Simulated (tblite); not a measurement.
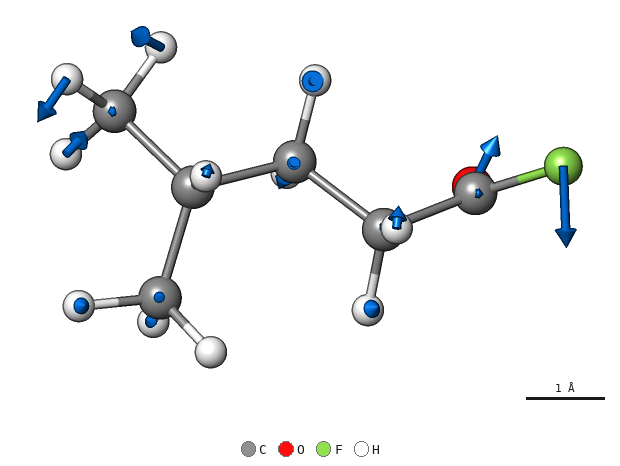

This is a relaxation of C$_{6}$H$_{11}$FO. The starting structure is drawn; blue arrows show the displacements, at their true length. The two geometries are superimposed by the best rigid fit.

Style: ball-and-stick. Shown at a tilt.

Theory: GFN2-xTB geometry optimisation, gas phase in tblite. 

Describe the change and its energy.

Answer. The atom that moves furthest after the best rigid fit is the F atom (1.08 Å). Largest moves by element: F 1.08 Å, O 0.83 Å, H 0.74 Å, C 0.16 Å. Among the contacts that change: C–O 1.248 → 1.178 Å, C–H 1.133 → 1.093 Å, C–C 1.496 → 1.527 Å, C–H 1.105 → 1.088 Å. Bond angles that change, for instance: C–C–O 121.6° → 131.0°, C–C–C 104.7° → 111.8°, C–C–F 117.0° → 110.1°. Among other motions, groups turn about C–C by about 60°, C–C by about 40°. After 151 geometry steps the energy has fallen by 77.3 kJ/mol. Cost: 0.85 s on 1 thread of Arm Neoverse V2, with other jobs on the host.
